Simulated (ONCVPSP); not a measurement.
**Pseudopotential generation for P: ONCV, PBEsol**

Task: generate the file, and judge it by its errors in other configurations, its logarithmic derivatives, its ghosts and its cutoff.

Program: ONCVPSP 4.0.1.1 (patched build). Reference atom: PBEsol, scalar-relativistic, spherical and spin-unpolarised. All values are calculated.

### 1 The design

The settings as typed:

```
element                 : phosphorus (P, Z = 15)
type                    : optimised norm-conserving Vanderbilt (ONCV)
frozen core             : [Ne]
valence charge          : 5
reference configuration : 3s2 3p3
partial waves           : 3s: rc 1.55 bohr, ncon 4, nbas 8, qcut 5.3 1/bohr, 3 projectors, debl 0.3 Ha; 3p: rc 1.50 bohr, ncon 4, nbas 7, qcut 6 1/bohr, 2 projectors, debl 2.8 Ha; d scattering state at 0.22 Ha: rc 1.35 bohr, ncon 3, nbas 7, qcut 7.3 1/bohr, 2 projectors, debl 3.8 Ha
local potential         : polynomial inside 1.35 bohr (lpopt 4, dvloc0 0 Ha)
core correction         : Teter function, fcfact 5.25, rcfact 1.1
```

An earlier all-electron run gives the scale for the radii.

All-electron outer shells of the reference configuration (PBEsol, scalar-relativistic, ld1.x):

```
shell  level (eV)  outermost node (bohr)  outermost maximum (bohr)
   2s     -173.57                   0.14                      0.42
   2p     -124.33                      –                      0.36
   3s      -13.92                   0.66                      1.58
   3p       -5.48                   0.64                      1.83
```

### 2 Generating the potential

The input, P.dat:

```
# ATOM AND REFERENCE CONFIGURATION
# atsym  z   nc   nv     iexc    psfile
  P 15.00    3    2  -116133      upf
#
#   n    l    f
    1    0    2.00
    2    0    2.00
    2    1    6.00
    3    0    2.00
    3    1    3.00
#
# PSEUDOPOTENTIAL AND OPTIMIZATION
# lmax
    2
#
#   l,   rc,      ep,       ncon, nbas, qcut
    0    1.55    0.00    4    8    5.30
    1    1.50    0.00    4    7    6.00
    2    1.35    0.22    3    7    7.30
#
# LOCAL POTENTIAL
# lloc, lpopt,  rc(5),   dvloc0
    4    4    1.35    0.00
#
# VANDERBILT-KLEINMAN-BYLANDER PROJECTORs
# l, nproj, debl
    0    3    0.30
    1    2    2.80
    2    2    3.80
#
# MODEL CORE CHARGE
# icmod, fcfact, rcfact
    3    5.25    1.10
#
# LOG DERIVATIVE ANALYSIS
# epsh1, epsh2, depsh
   -2.00    5.00    0.02
#
# OUTPUT GRID
# rlmax, drl
    6.00    0.01
#
# TEST CONFIGURATIONS
# ncnf
    4
# nvcnf
#   n    l    f
    2
    3    0    2.00
    3    1    2.00
#
    2
    3    0    2.00
    3    1    1.00
#
    2
    3    0    2.00
    3    1    0.00
#
    2
    3    0    2.00
    3    1    2.50
#
```

On the command line:

```bash
$ oncvpsp.x < P.dat > P.out
```

What the program wrote to P.out (without the consistency checks and plot data):

```text
ONCVPSP  (Optimized Norm-Conservinng Vanderbilt PSeudopotential)
scalar-relativistic version 4.0.1.1, modified

#   n    l    f        energy (Ha)
    1    0    2.00    -7.6448628E+01
    2    0    2.00    -6.3785399E+00
    2    1    6.00    -4.5690766E+00
    3    0    2.00    -5.1144803E-01
    3    1    3.00    -2.0137692E-01

Reference configufation results
  iterations    25
  all-electron total energy (Ha)   -3.41313405D+02

Begin loop to  construct optimized pseudo wave functions
and semi-local pseudopoentials for all angular momenta

WARNING wellstate: negative energy specified for n= 4 l=  0
WARNING scattering state with energy  0.25000000
WARNING will be used for the first projector

   Wellstate for l =  0  n =  4
     eigenvalue =   0.2500
     asymptotic potential =   0.7500
     half-point radius =  5.5143

   Wellstate for l =  0  n =  5
     eigenvalue =   0.5500
     asymptotic potential =   1.0500
     half-point radius =  7.5105

Calculating optimized projector #   1

 for l=   0

    Fraction of norm inside rc  0.350909
    Optimizing pswf for qcut=   5.31 a_B^-1,  ecut=  14.10 Ha
    Residual kinetic energy error=  5.45D-05 Ha

    Energy error per electron        Cutoff
         Ha          eV             Ha
         0.01000     0.27211        7.46
         0.00100     0.02721       10.67
         0.00010     0.00272       13.59
         0.00001     0.00027       26.73

Calculating optimized projector #   2

 for l=   0

    Fraction of norm inside rc  0.100265
    Optimizing pswf for qcut=   5.31 a_B^-1,  ecut=  14.10 Ha
    Residual kinetic energy error=  6.34D-05 Ha

    Energy error per electron        Cutoff
         Ha          eV             Ha
         0.01000     0.27211        6.29
         0.00100     0.02721        9.82
         0.00010     0.00272       13.36
         0.00001     0.00027       80.58

Calculating optimized projector #   3

 for l=   0

    Fraction of norm inside rc  0.062720
    Optimizing pswf for qcut=   5.31 a_B^-1,  ecut=  14.10 Ha
    Residual kinetic energy error=  4.49D-05 Ha

    Energy error per electron        Cutoff
         Ha          eV             Ha
         0.01000     0.27211        5.96
         0.00100     0.02721        9.54
         0.00010     0.00272       12.57
         0.00001     0.00027       55.68

   Wellstate for l =  1  n =  5
     eigenvalue =   2.5986
     asymptotic potential =   3.0986
     half-point radius =  3.4619

Calculating optimized projector #   1

 for l=   1

    Fraction of norm inside rc  0.193850
    Optimizing pswf for qcut=   6.00 a_B^-1,  ecut=  17.99 Ha
    Residual kinetic energy error=  3.00D-05 Ha

    Energy error per electron        Cutoff
         Ha          eV             Ha
         0.01000     0.27211        2.99
         0.00100     0.02721        4.50
         0.00010     0.00272       11.20
         0.00001     0.00027       54.90

Calculating optimized projector #   2

 for l=   1

    Fraction of norm inside rc  0.113580
    Optimizing pswf for qcut=   6.00 a_B^-1,  ecut=  17.99 Ha
    Residual kinetic energy error=  4.66D-03 Ha

    Energy error per electron        Cutoff
         Ha          eV             Ha
         0.01000     0.27211        6.06
         0.00100     0.02721       69.62
         0.00010     0.00272       89.01
         0.00001     0.00027      114.81

   Wellstate for l =  2  n =  3
     eigenvalue =   0.2200
     asymptotic potential =   0.7200
     half-point radius =  5.6237

   Wellstate for l =  2  n =  5
     eigenvalue =   4.0200
     asymptotic potential =   4.5200
     half-point radius =  2.8696

Calculating optimized projector #   1

 for l=   2

    Fraction of norm inside rc  0.062705
    Optimizing pswf for qcut=   7.30 a_B^-1,  ecut=  26.64 Ha
    Residual kinetic energy error=  5.67D-05 Ha

    Energy error per electron        Cutoff
         Ha          eV             Ha
         0.01000     0.27211       10.70
         0.00100     0.02721       18.54
         0.00010     0.00272       25.01
         0.00001     0.00027       88.15

Calculating optimized projector #   2

 for l=   2

    Fraction of norm inside rc  0.132635
    Optimizing pswf for qcut=   7.30 a_B^-1,  ecut=  26.64 Ha
    Residual kinetic energy error=  5.28D-03 Ha

    Energy error per electron        Cutoff
         Ha          eV             Ha
         0.01000     0.27211       24.53
         0.00100     0.02721       42.62
         0.00010     0.00272      120.20
         0.00001     0.00027      163.57

Construct Vanderbilt / Kleinmman-Bylander projectors

B matrix Hermiticity error, ll=   0
   1   2    2.9022E-05
   1   3   -3.3966E-05
   2   3    5.9437E-06

  Orthonormal projector coefficients -7.8218E+01  4.9506E+00  6.7177E-01

B matrix Hermiticity error, ll=   1
   1   2   -1.1683E-04

  Orthonormal projector coefficients  6.0388E+00  1.0177E+00

B matrix Hermiticity error, ll=   2
   1   2   -7.6676E-05

  Orthonormal projector coefficients -5.2430E+00 -1.5026E+00

Model core correction analysis
  based on d2Exc/dn_idn_j

d2excae - all-electron derivatives

   -3.594045D-02   -2.851755D-02
   -2.851907D-02   -2.687498D-02

d2excps - pseudofunction derivatives with no core correction

   -3.865476D-02   -3.021228D-02
   -3.021448D-02   -2.785779D-02

rms 2nd derivative error    1.876163E-03

rmatch, rhocmatch    1.0408    1.2116

Teter function model core charge with specified parameters

d2excps - pseudofunction derivatives with core correction

   -3.725552D-02   -2.933846D-02
   -2.934081D-02   -2.731232D-02

rms 2nd derivative error    9.041364E-04

Pseudoatom total energy   -6.403076

Diagnostic tests using Vanderbilt-Kleinman-Bylander pseudopotentials
  1 or more projectors used as specified by nproj input data

   l    rcore       rmatch      e in        delta e   norm test  slope test

   0   1.5539967   1.6011794  -0.5114480  -0.0000032   1.0000303   1.0001459
   0   1.5539967   1.6011794   0.2500000   0.0000028   1.0001132   1.0001132
   0   1.5539967   1.6011794   0.5500000   0.0000034   1.0001280   1.0001280

   1   1.5082044   1.5539967  -0.2013769   0.0000021   1.0000258   1.0000159
   1   1.5082044   1.5539967   2.5986231   0.0000028   1.0002012   1.0002012

   2   1.3542428   1.3953606   0.2200000  -0.0001749   1.0000222   1.0000222
   2   1.3542428   1.3953606   4.0200000  -0.0000046   1.0002529   1.0002529

 Testing for bound ghosts
   n   l    E NL Schr. Eq   E Basis Diag.   E Cutoff

       0                       -4.900714    143.66  WARNING - GHOST(-)
   1   0       -0.511451       -0.504006    143.66

   2   1       -0.201375       -0.167239     96.76

 Testing for highly-localized positive-energy ghosts
       l    <radius>/rc     E Basis Diag.   E Cutoff

       0        0.429758       16.712356    143.66  WARNING - GHOST(+)

       0        0.987000       34.690807    143.66  WARNING - GHOST(+)

Test configuration 0

   n   l     f        eae           eps        diff
   1   0  2.0000  -76.44862841
   2   0  2.0000   -6.37853986
   2   1  6.0000   -4.56907659
   3   0  2.0000   -0.51144803   -0.51145120   -3.18D-06
   3   1  3.0000   -0.20137692   -0.20137481    2.11D-06

    Total energies and differences
      AE_ref= -3.41313405D+02  AE_tst= -3.41313405D+02  dif=  0.00D+00
      PS_ref= -6.40307634D+00  PS_tst= -6.40307634D+00  dif=  1.78D-15
      PSP excitation error= -1.78D-15

Test configuration 1

   n   l     f        eae           eps        diff
   1   0  2.0000  -76.84685028
   2   0  2.0000   -6.76886262
   2   1  6.0000   -4.96014388
   3   0  2.0000   -0.85361955   -0.85346975    1.50D-04
   3   1  2.0000   -0.52112793   -0.52103766    9.03D-05

    Total energies and differences
      AE_ref= -3.41313405D+02  AE_tst= -3.40957002D+02  dif=  3.56D-01
      PS_ref= -6.40307634D+00  PS_tst= -6.04668067D+00  dif=  3.56D-01
      PSP excitation error=  7.67D-06

Test configuration 2

   n   l     f        eae           eps        diff
   1   0  2.0000  -77.33751556
   2   0  2.0000   -7.24264896
   2   1  6.0000   -5.43541786
   3   0  2.0000   -1.24568710   -1.24495780    7.29D-04
   3   1  1.0000   -0.89082118   -0.89026997    5.51D-04

    Total energies and differences
      AE_ref= -3.41313405D+02  AE_tst= -3.40254658D+02  dif=  1.06D+00
      PS_ref= -6.40307634D+00  PS_tst= -5.34457353D+00  dif=  1.06D+00
      PSP excitation error=  2.45D-04

Test configuration 3

   n   l     f        eae           eps        diff
   1   0  2.0000  -77.91121725
   2   0  2.0000   -7.78884826
   2   1  6.0000   -5.98397377
   3   0  2.0000   -1.67407012   -1.67189588    2.17D-03

    Total energies and differences
      AE_ref= -3.41313405D+02  AE_tst= -3.39162989D+02  dif=  2.15D+00
      PS_ref= -6.40307634D+00  PS_tst= -4.25393335D+00  dif=  2.15D+00
      PSP excitation error=  1.27D-03

Test configuration 4

   n   l     f        eae           eps        diff
   1   0  2.0000  -76.63526851
   2   0  2.0000   -6.56223506
   2   1  6.0000   -4.75305967
   3   0  2.0000   -0.67519762   -0.67515681    4.08D-05
   3   1  2.5000   -0.35402055   -0.35400043    2.01D-05

    Total energies and differences
      AE_ref= -3.41313405D+02  AE_tst= -3.41175224D+02  dif=  1.38D-01
      PS_ref= -6.40307634D+00  PS_tst= -6.26489052D+00  dif=  1.38D-01
      PSP excitation error= -4.39D-06
```

Wall time 6.3 s (1 thread of Intel Xeon Platinum 8175M at 2.50GHz, shared host).

The projector energies used in the s channel were -0.511, 0.250, 0.550 Ha; the program set a typed value aside.

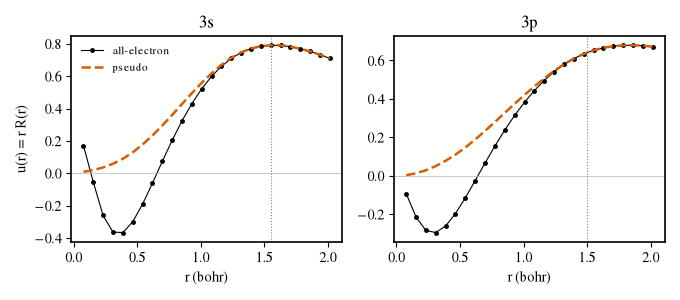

Bound waves of the atom and their pseudo partners (3s, 3p), with the matching radii dotted. The curves join 26 sampled radii.

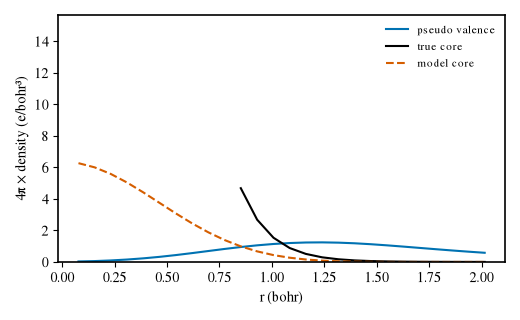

Valence density, true core and model core. The true core is left out near the nucleus, where the program caps it.

### 3 Transferability, from the output's test configurations

Excitation and ionisation energies from 3s2 3p3, with the error of the potential.

| valence configuration | charge | ΔE all-electron (eV) | error AE − PS (meV) |
| --- | --- | --- | --- |
| 3s2 3p2 | +1 | 9.698 | +0.2 |
| 3s2 3p1 | +2 | 28.810 | +6.7 |
| 3s2 3p0 | +3 | 58.516 | +35 |
| 3s2 3p2.5 | +0.5 | 3.760 | -0.1 |

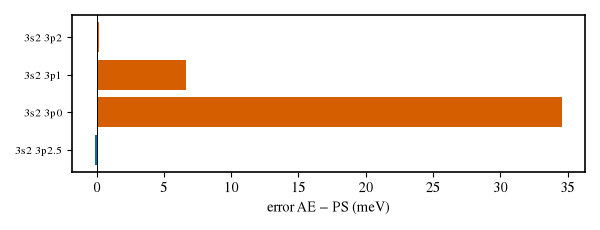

Error of the potential in each test configuration.

### 4 Does it scatter like the atom?

Taken from the files of the generation run. The phase is arctan(r·R′/R) of the radial function R, unwrapped, with energies in Ha. A pole is an energy at which the radial function vanishes at the test radius. The pseudo phase is shifted by a multiple of π to meet the all-electron one at the reference energy. Levels narrower than the energy grid can be missing from the poles. The last column is the largest difference on the grid between −0.5 and +0.5 Ha.

```tsv
channel	radius (bohr)	reference (Ha)	poles AE	poles PS	window around the reference with phases within 0.05 rad (Ha)	largest difference near zero (rad)
s	1.57	-0.51	2.37	2.37	the whole range	0.000
p	1.53	-0.20	3.14	3.14	the whole range	0.001
d	1.37	0.22	3.86	3.86	the whole range	0.000
```

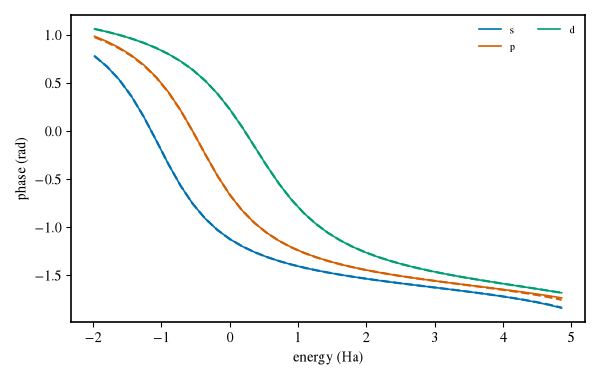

Phases by channel: all-electron solid, pseudo dashed.

### 5 Convergence and ghost test

From the same output: the cutoffs (Ha) at which the residual kinetic energy of the hardest occupied pseudo-wave falls to 1 and 0.1 mHa per electron are 11 Ha and 14 Ha.

The program's own ghost test: GHOST(-) flagged for s at -133.4 eV; GHOST(+) flagged for s at 454.8 eV, s at 944.0 eV.

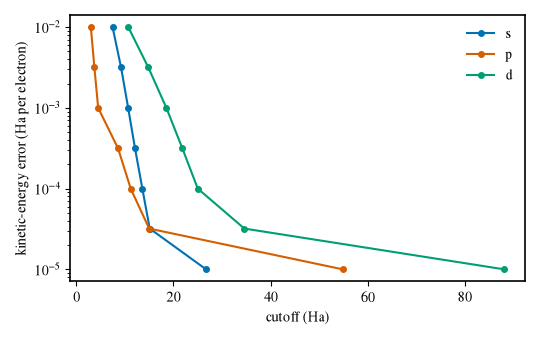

Convergence profile of the first projector's wave in each channel.

### 6 Results

| quantity | value |
| --- | --- |
| cutoffs for 1 and 0.1 mHa per electron, occupied waves | 11 Ha and 14 Ha |
| bound ghosts | s at -133.36 eV |
| GHOST(+) flags | s at 455 eV, s at 944 eV |
| largest test error (AE − PS) | +35 meV, for 3s2 3p0 |
| largest phase difference near zero energy, channels read | 0.001 rad |
| rms error of d²Exc/dn², without and with the model core | 1.88 and 0.90 mHa |
| projector energies reset by the program | s: -0.511, 0.250, 0.550 Ha |

In words: It has a bound ghost (s), a state that the atom doesn't have, and that rules the file out. The worst unpolarised test, 3s2 3p0, is off by 35 meV on 58.5 eV; by total energies transferability rates as fair. That test lies far up in energy; among those under 40 eV, nearer to bonding, the largest error is 6.7 meV. By its cutoff, 11 Ha for the looser tolerance, it is soft on the atom at that tolerance. At the looser tolerance the 3s wave is the slowest; 3p needs 4 Ha. That counts occupied waves only; other projectors can need more. Near zero energy the phases of the channels with partial waves agree within 0.001 rad. The program also flags highly localised states, GHOST(+) (s). All of this concerns the isolated atom, not yet a solid.
